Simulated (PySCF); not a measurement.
# C$_{10}$H$_{10}$Cl$_{4}$N$_{2}$Si: geometry relaxation (part 2 of 2)

C$_{10}$H$_{10}$Cl$_{4}$N$_{2}$Si (trans-Si(py)2Cl4); PBE0-D3(BJ)/def2-SVP geometry optimisation, gas phase (PySCF 2.14.0). It belongs to a series of runs on one base structure; here: trans, py.

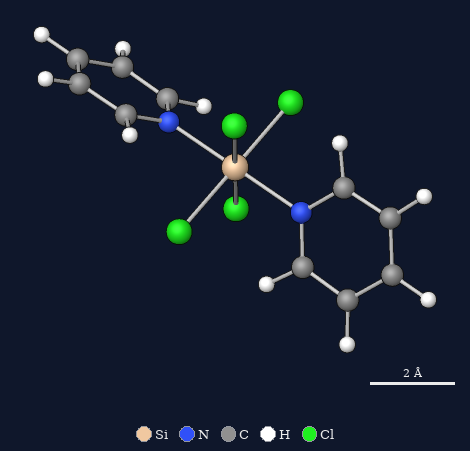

**Figure 1.** The geometry at step 12 of the log (ball-and-stick view, seen at an oblique angle).

Trajectory as extended XYZ, continued:
```
27
Properties=species:S:1:pos:R:3:forces:R:3 step=8 energy=-71424.57930
Si    0.0030   -0.0045    0.0038   -0.1457   0.2718   0.0197
N     0.0109    0.0146    2.0075   -0.1733  -0.1128   0.2928
C     0.8556    0.7974    2.6904   -0.0169   0.0383   0.0566
C     0.8584    0.8076    4.0779   -0.0354  -0.0260  -0.0753
C    -0.0301   -0.0167    4.7659    0.0097  -0.0083   0.3543
C    -0.9084   -0.8347    4.0619    0.4019   0.3708  -0.2207
C    -0.8403   -0.7720    2.6787   -0.4142  -0.3343  -0.3615
H     1.5253    1.4170    2.0919   -0.0239  -0.0140   0.0264
H     1.5541    1.4631    4.6028   -0.0001  -0.0197   0.0324
H    -0.0373   -0.0231    5.8586    0.0277   0.0359   0.0261
H    -1.6225   -1.4980    4.5538    0.0457   0.0470  -0.0473
H    -1.4959   -1.3737    2.0492   -0.0399  -0.0378  -0.0074
N    -0.0102   -0.0089   -2.0065    0.1567   0.0195  -0.0793
C    -0.7635    0.8609   -2.6933   -0.1253   0.1512   0.2143
C    -0.7874    0.9024   -4.0795    0.0651  -0.0837   0.0428
C     0.0036   -0.0011   -4.7821   -0.0033   0.0135   0.0745
C     0.7816   -0.8998   -4.0584    0.1762  -0.2235  -0.1232
C     0.7569   -0.8816   -2.6711   -0.0655   0.1277  -0.1174
H    -1.3614    1.5390   -2.0853   -0.0240   0.0448   0.0308
H    -1.4172    1.6341   -4.5888    0.0065  -0.0193   0.0435
H     0.0144   -0.0035   -5.8752    0.0157  -0.0194   0.0288
H     1.4182   -1.6277   -4.5645   -0.0018   0.0070   0.0038
H     1.3484   -1.5640   -2.0600    0.0170  -0.0027  -0.0103
Cl    2.1776   -0.0601    0.0487    0.0956  -0.1775  -0.2269
Cl   -2.1865    0.0801   -0.0351    0.0681   0.0487   0.1152
Cl    0.0984    2.1892    0.0159   -0.1111  -0.0500  -0.0833
Cl   -0.0981   -2.1818    0.0134    0.0945  -0.0471  -0.0092
27
Properties=species:S:1:pos:R:3:forces:R:3 step=9 energy=-71424.61261
Si    0.0005   -0.0120    0.0026   -0.1394   0.1956  -0.0057
N    -0.0041    0.0010    2.0071   -0.0183  -0.0398   0.1308
C     0.8425    0.7877    2.6844   -0.0059   0.0213  -0.0143
C     0.8576    0.8127    4.0714   -0.0203  -0.0107  -0.0401
C    -0.0258   -0.0047    4.7714   -0.0018  -0.0154   0.1281
C    -0.9017   -0.8222    4.0628    0.1427   0.1336  -0.0796
C    -0.8566   -0.7849    2.6771   -0.1514  -0.1126  -0.1092
H     1.5089    1.4025    2.0776   -0.0094  -0.0083   0.0164
H     1.5573    1.4728    4.5853    0.0069  -0.0124   0.0147
H    -0.0309   -0.0062    5.8643    0.0061   0.0153  -0.0025
H    -1.6124   -1.4808    4.5644    0.0131   0.0165  -0.0158
H    -1.5173   -1.3930    2.0586   -0.0098  -0.0164   0.0030
N    -0.0071   -0.0113   -2.0066    0.0794  -0.0041  -0.0207
C    -0.7627    0.8647   -2.6818   -0.0531   0.0315   0.0838
C    -0.7801    0.9063   -4.0679    0.0228  -0.0304  -0.0060
C     0.0117    0.0065   -4.7756   -0.0096   0.0247   0.0242
C     0.7924   -0.8988   -4.0633    0.0714  -0.0989  -0.0476
C     0.7608   -0.8805   -2.6766   -0.0371   0.0592  -0.0274
H    -1.3614    1.5400   -2.0705   -0.0108   0.0205   0.0137
H    -1.4089    1.6393   -4.5760    0.0026  -0.0140   0.0192
H     0.0211    0.0120   -5.8685    0.0045  -0.0064   0.0148
H     1.4297   -1.6240   -4.5724   -0.0081   0.0132   0.0112
H     1.3512   -1.5646   -2.0664    0.0089  -0.0014  -0.0005
Cl    2.1764   -0.0742    0.0098    0.0674  -0.1130  -0.0606
Cl   -2.1885    0.0752   -0.0117    0.0496   0.0367   0.0165
Cl    0.0911    2.1810    0.0069   -0.0669  -0.0399  -0.0269
Cl   -0.0965   -2.1902    0.0141    0.0664  -0.0446  -0.0197
27
Properties=species:S:1:pos:R:3:forces:R:3 step=10 energy=-71424.60828
Si   -0.0067   -0.0048    0.0003   -0.0937   0.0212  -0.0144
N    -0.0112   -0.0035    2.0061   -0.0030   0.0027   0.0182
C     0.8414    0.7818    2.6774   -0.0496  -0.0175   0.0067
C     0.8634    0.8083    4.0641    0.0336   0.0084  -0.0168
C    -0.0199   -0.0030    4.7704   -0.0059  -0.0098   0.0453
C    -0.9005   -0.8164    4.0632    0.0520   0.0569  -0.0321
C    -0.8654   -0.7870    2.6771   -0.0483  -0.0328  -0.0707
H     1.5055    1.3944    2.0669    0.0096  -0.0025   0.0018
H     1.5732    1.4616    4.5728   -0.0049   0.0014   0.0169
H    -0.0226   -0.0024    5.8630    0.0077   0.0085   0.0031
H    -1.6125   -1.4693    4.5697    0.0045   0.0031  -0.0050
H    -1.5293   -1.3965    2.0635   -0.0067  -0.0085  -0.0108
N    -0.0039   -0.0042   -2.0039    0.0278   0.0206  -0.0095
C    -0.7656    0.8680   -2.6770   -0.0188  -0.0223  -0.0049
C    -0.7806    0.9022   -4.0632   -0.0011  -0.0084  -0.0199
C     0.0167    0.0055   -4.7690    0.0011   0.0142  -0.0029
C     0.8030   -0.8966   -4.0585    0.0019   0.0064   0.0013
C     0.7671   -0.8714   -2.6721    0.0114  -0.0054  -0.0114
H    -1.3692    1.5407   -2.0670    0.0033   0.0057  -0.0069
H    -1.4150    1.6272   -4.5747    0.0000   0.0025   0.0052
H     0.0263    0.0114   -5.8615   -0.0030  -0.0043  -0.0005
H     1.4461   -1.6175   -4.5648   -0.0030  -0.0047   0.0020
H     1.3590   -1.5508   -2.0578    0.0028   0.0034  -0.0139
Cl    2.1718   -0.1255    0.0027    0.0422   0.2081   0.0187
Cl   -2.1915    0.1056   -0.0155   -0.0141  -0.1602   0.0427
Cl    0.0474    2.1840    0.0053    0.2192  -0.0300   0.0296
Cl   -0.0796   -2.1873    0.0028   -0.1650  -0.0567   0.0283
27
Properties=species:S:1:pos:R:3:forces:R:3 step=11 energy=-71424.61857
Si   -0.0079   -0.0068    0.0009   -0.0523   0.0033  -0.0011
N    -0.0157   -0.0074    2.0061    0.0210   0.0151  -0.0426
C     0.8371    0.7782    2.6766   -0.0272  -0.0055  -0.0054
C     0.8636    0.8093    4.0629    0.0280   0.0046   0.0017
C    -0.0188    0.0002    4.7722   -0.0038  -0.0064  -0.0467
C    -0.8983   -0.8116    4.0615   -0.0608  -0.0469   0.0374
C    -0.8713   -0.7911    2.6749    0.0515   0.0545   0.0378
H     1.5007    1.3891    2.0640    0.0121  -0.0012   0.0016
H     1.5750    1.4632    4.5690   -0.0040   0.0032   0.0047
H    -0.0216    0.0016    5.8647   -0.0015  -0.0008   0.0001
H    -1.6096   -1.4628    4.5705   -0.0067  -0.0073   0.0074
H    -1.5368   -1.4023    2.0642    0.0069   0.0033   0.0023
N    -0.0027   -0.0052   -2.0038    0.0014   0.0179  -0.0089
C    -0.7654    0.8673   -2.6755   -0.0116  -0.0333  -0.0048
C    -0.7805    0.9025   -4.0618   -0.0023  -0.0052  -0.0102
C     0.0174    0.0074   -4.7689    0.0044   0.0086   0.0009
C     0.8048   -0.8951   -4.0599   -0.0133   0.0255   0.0117
C     0.7688   -0.8710   -2.6736    0.0118  -0.0112   0.0100
H    -1.3695    1.5391   -2.0648    0.0048   0.0033  -0.0046
H    -1.4157    1.6274   -4.5721   -0.0032   0.0069  -0.0006
H     0.0264    0.0146   -5.8613   -0.0034  -0.0033  -0.0051
H     1.4482   -1.6149   -4.5668    0.0027  -0.0107  -0.0036
H     1.3614   -1.5507   -2.0604    0.0036   0.0010  -0.0044
Cl    2.1734   -0.1028    0.0002    0.0206   0.0399   0.0147
Cl   -2.1928    0.0872   -0.0094    0.0027  -0.0240   0.0006
Cl    0.0741    2.1797    0.0054    0.0475  -0.0072   0.0095
Cl   -0.0965   -2.1904    0.0058   -0.0289  -0.0242  -0.0022
27
Properties=species:S:1:pos:R:3:forces:R:3 step=12 energy=-71424.61921
Si   -0.0030   -0.0063    0.0003   -0.0318   0.0273  -0.0023
N    -0.0102   -0.0017    2.0058   -0.0022  -0.0151   0.0305
C     0.8409    0.7817    2.6807    0.0089  -0.0077   0.0039
C     0.8622    0.8068    4.0675    0.0010   0.0074   0.0020
C    -0.0244   -0.0027    4.7721   -0.0011  -0.0011   0.0141
C    -0.9049   -0.8125    4.0606    0.0347   0.0287  -0.0158
C    -0.8671   -0.7842    2.6743   -0.0439  -0.0275  -0.0283
H     1.5104    1.3918    2.0731   -0.0051  -0.0029   0.0019
H     1.5705    1.4593    4.5795    0.0028  -0.0007   0.0015
H    -0.0291   -0.0026    5.8648    0.0029   0.0033  -0.0035
H    -1.6190   -1.4649    4.5650    0.0028   0.0039  -0.0064
H    -1.5307   -1.3930    2.0595   -0.0020  -0.0056  -0.0002
N    -0.0005   -0.0062   -2.0058    0.0146   0.0117   0.0220
C    -0.7672    0.8647   -2.6748    0.0135  -0.0392  -0.0231
C    -0.7859    0.8987   -4.0612   -0.0101   0.0136  -0.0083
C     0.0120    0.0050   -4.7697   -0.0046  -0.0001  -0.0236
C     0.8038   -0.8956   -4.0634   -0.0108   0.0088   0.0130
C     0.7715   -0.8710   -2.6769    0.0055   0.0056   0.0131
H    -1.3696    1.5369   -2.0629    0.0019   0.0014   0.0000
H    -1.4237    1.6231   -4.5696    0.0029  -0.0041  -0.0016
H     0.0162    0.0099   -5.8624   -0.0009   0.0027   0.0014
H     1.4458   -1.6163   -4.5721   -0.0069   0.0096   0.0058
H     1.3683   -1.5488   -2.0659    0.0001   0.0006   0.0085
Cl    2.1786   -0.0947    0.0019    0.0134  -0.0181  -0.0003
Cl   -2.1881    0.0866   -0.0106    0.0070   0.0068   0.0042
Cl    0.0891    2.1804    0.0054   -0.0045  -0.0068  -0.0076
Cl   -0.0983   -2.1902    0.0053    0.0119  -0.0026  -0.0008
27
Properties=species:S:1:pos:R:3:forces:R:3 step=13 energy=-71424.61940
Si   -0.0062   -0.0030    0.0013   -0.0281   0.0195   0.0015
N    -0.0130   -0.0036    2.0068   -0.0007  -0.0021   0.0106
C     0.8407    0.7776    2.6810    0.0202   0.0125  -0.0155
C     0.8665    0.8044    4.0676   -0.0226  -0.0192  -0.0158
C    -0.0209   -0.0043    4.7717   -0.0006   0.0002   0.0254
C    -0.9039   -0.8122    4.0610    0.0058   0.0041  -0.0062
C    -0.8710   -0.7857    2.6746   -0.0025   0.0063   0.0027
H     1.5094    1.3864    2.0716   -0.0004   0.0005  -0.0004
H     1.5775    1.4552    4.5781   -0.0011  -0.0023  -0.0014
H    -0.0245   -0.0048    5.8643   -0.0011  -0.0011   0.0011
H    -1.6180   -1.4631    4.5671    0.0013   0.0018   0.0004
H    -1.5362   -1.3941    2.0610   -0.0003   0.0002  -0.0010
N    -0.0013   -0.0018   -2.0044    0.0088   0.0027  -0.0223
C    -0.7680    0.8638   -2.6805   -0.0335   0.0209   0.0453
C    -0.7880    0.8969   -4.0670    0.0158  -0.0178   0.0048
C     0.0128    0.0034   -4.7724   -0.0043   0.0031   0.0278
C     0.8047   -0.8914   -4.0584    0.0371  -0.0427  -0.0278
C     0.7735   -0.8663   -2.6718   -0.0135   0.0241  -0.0283
H    -1.3726    1.5364   -2.0715   -0.0027   0.0055   0.0034
H    -1.4275    1.6186   -4.5770    0.0004  -0.0006   0.0070
H     0.0194    0.0042   -5.8650    0.0036  -0.0037   0.0044
H     1.4493   -1.6114   -4.5641    0.0014  -0.0013  -0.0018
H     1.3716   -1.5415   -2.0590   -0.0003   0.0007  -0.0051
Cl    2.1763   -0.0964    0.0044    0.0111  -0.0132  -0.0011
Cl   -2.1906    0.0923   -0.0098    0.0087   0.0068   0.0025
Cl    0.0903    2.1823    0.0061   -0.0082  -0.0046  -0.0040
Cl   -0.1030   -2.1875    0.0046    0.0057  -0.0003  -0.0061
27
Properties=species:S:1:pos:R:3:forces:R:3 step=14 energy=-71424.61973
Si   -0.0074    0.0002    0.0009   -0.0037  -0.0163   0.0048
N    -0.0135   -0.0038    2.0062    0.0001   0.0089  -0.0221
C     0.8424    0.7760    2.6793   -0.0257  -0.0121   0.0113
C     0.8668    0.8012    4.0658    0.0258   0.0104   0.0062
C    -0.0206   -0.0056    4.7719   -0.0042  -0.0028  -0.0185
C    -0.9043   -0.8115    4.0600   -0.0165  -0.0106   0.0090
C    -0.8728   -0.7849    2.6736    0.0185   0.0172   0.0063
H     1.5109    1.3847    2.0699    0.0059  -0.0001   0.0001
H     1.5801    1.4499    4.5758   -0.0026   0.0023   0.0035
H    -0.0238   -0.0063    5.8643    0.0010   0.0000   0.0022
H    -1.6194   -1.4613    4.5659   -0.0023  -0.0031   0.0023
H    -1.5388   -1.3925    2.0600    0.0006   0.0032   0.0007
N    -0.0007    0.0014   -2.0038   -0.0040   0.0040  -0.0241
C    -0.7705    0.8652   -2.6786   -0.0045  -0.0094   0.0066
C    -0.7891    0.8936   -4.0652   -0.0034  -0.0013  -0.0042
C     0.0129    0.0005   -4.7700    0.0039   0.0031   0.0040
C     0.8083   -0.8926   -4.0580   -0.0141   0.0210   0.0086
C     0.7748   -0.8622   -2.6716    0.0220  -0.0204   0.0136
H    -1.3765    1.5374   -2.0704    0.0024   0.0011  -0.0012
H    -1.4303    1.6122   -4.5769   -0.0024   0.0051  -0.0011
H     0.0187    0.0013   -5.8625   -0.0025  -0.0008  -0.0034
H     1.4549   -1.6113   -4.5625    0.0024  -0.0068  -0.0016
H     1.3736   -1.5349   -2.0567    0.0023  -0.0006  -0.0056
Cl    2.1761   -0.0993    0.0046    0.0067   0.0025   0.0029
Cl   -2.1910    0.0978   -0.0094    0.0001   0.0025   0.0024
Cl    0.0914    2.1839    0.0052   -0.0001   0.0051   0.0027
Cl   -0.1049   -2.1849    0.0027   -0.0058  -0.0020  -0.0052
27
Properties=species:S:1:pos:R:3:forces:R:3 step=15 energy=-71424.61976
Si   -0.0034   -0.0032    0.0001    0.0119  -0.0147   0.0007
N    -0.0119   -0.0029    2.0055   -0.0005  -0.0039   0.0060
C     0.8427    0.7763    2.6809    0.0149   0.0063  -0.0094
C     0.8658    0.8028    4.0675   -0.0067  -0.0070  -0.0032
C    -0.0245   -0.0027    4.7717    0.0010   0.0018  -0.0054
C    -0.9080   -0.8079    4.0586   -0.0086  -0.0072   0.0073
C    -0.8730   -0.7822    2.6723    0.0031   0.0029   0.0042
H     1.5141    1.3834    2.0727    0.0008  -0.0007  -0.0006
H     1.5783    1.4513    4.5789   -0.0003   0.0009  -0.0015
H    -0.0299   -0.0029    5.8643   -0.0004  -0.0010  -0.0008
H    -1.6249   -1.4567    4.5634   -0.0006  -0.0004   0.0004
H    -1.5387   -1.3893    2.0579   -0.0003  -0.0005   0.0013
N     0.0038   -0.0032   -2.0051   -0.0049   0.0106   0.0272
C    -0.7693    0.8616   -2.6745    0.0061  -0.0155  -0.0168
C    -0.7927    0.8936   -4.0609    0.0027  -0.0031  -0.0004
C     0.0090    0.0030   -4.7690   -0.0022   0.0018  -0.0142
C     0.8079   -0.8908   -4.0618    0.0010   0.0001   0.0057
C     0.7797   -0.8650   -2.6752   -0.0102   0.0175  -0.0064
H    -1.3737    1.5318   -2.0623    0.0021  -0.0004  -0.0025
H    -1.4364    1.6128   -4.5690    0.0019  -0.0008  -0.0014
H     0.0111    0.0054   -5.8615    0.0002  -0.0005  -0.0009
H     1.4534   -1.6079   -4.5706   -0.0016   0.0010  -0.0015
H     1.3816   -1.5383   -2.0642   -0.0018   0.0017   0.0053
Cl    2.1803   -0.1039    0.0054   -0.0021   0.0034   0.0040
Cl   -2.1868    0.0967   -0.0107   -0.0084  -0.0022   0.0030
Cl    0.0958    2.1810    0.0047    0.0064   0.0039  -0.0024
Cl   -0.1029   -2.1881    0.0012   -0.0037   0.0063   0.0025
27
Properties=species:S:1:pos:R:3:forces:R:3 step=16 energy=-71424.61988
Si   -0.0049   -0.0018    0.0006    0.0013  -0.0058   0.0012
N    -0.0121   -0.0029    2.0060   -0.0020  -0.0012   0.0029
C     0.8432    0.7760    2.6808    0.0082   0.0018  -0.0009
C     0.8669    0.8014    4.0674   -0.0039  -0.0041  -0.0004
C    -0.0230   -0.0045    4.7718    0.0013   0.0018   0.0005
C    -0.9073   -0.8095    4.0595    0.0002   0.0005   0.0010
C    -0.8729   -0.7825    2.6731   -0.0024  -0.0007  -0.0011
H     1.5142    1.3834    2.0725   -0.0007  -0.0013   0.0002
H     1.5796    1.4495    4.5788   -0.0003   0.0007  -0.0006
H    -0.0273   -0.0051    5.8644    0.0003  -0.0003  -0.0010
H    -1.6238   -1.4585    4.5645    0.0005   0.0006  -0.0007
H    -1.5390   -1.3891    2.0588   -0.0007  -0.0004   0.0000
N     0.0017   -0.0008   -2.0047    0.0015   0.0028   0.0041
C    -0.7703    0.8627   -2.6772   -0.0010  -0.0076  -0.0031
C    -0.7919    0.8928   -4.0637   -0.0017   0.0020  -0.0002
C     0.0105    0.0016   -4.7702   -0.0012   0.0003  -0.0025
C     0.8083   -0.8909   -4.0602    0.0029  -0.0022   0.0014
C     0.7780   -0.8630   -2.6737    0.0008   0.0052  -0.0027
H    -1.3757    1.5339   -2.0671    0.0003   0.0012   0.0002
H    -1.4351    1.6114   -4.5734    0.0013  -0.0003   0.0002
H     0.0140    0.0025   -5.8628    0.0000  -0.0001   0.0008
H     1.4546   -1.6088   -4.5669   -0.0015   0.0010   0.0005
H     1.3793   -1.5355   -2.0611   -0.0004   0.0000   0.0018
Cl    2.1788   -0.1021    0.0059   -0.0004   0.0002   0.0005
Cl   -2.1884    0.0980   -0.0094   -0.0035   0.0009   0.0009
Cl    0.0949    2.1826    0.0053    0.0023   0.0001  -0.0025
Cl   -0.1048   -2.1866    0.0014   -0.0014   0.0047  -0.0005
```

Summary:

| quantity | value |
| --- | --- |
| outcome | converged |
| total energy | −2624.806389 hartree |
| dipole moment | 0.01 D |
| point group | D2d |
| hardware | 2 CPU threads, shared host |
| wall time | 10 min (CPU time 23 min) |
| peak memory | 3.2 GiB |

Hardware used: 2 threads of Intel Xeon 6975P-C. The machine was shared with other jobs.
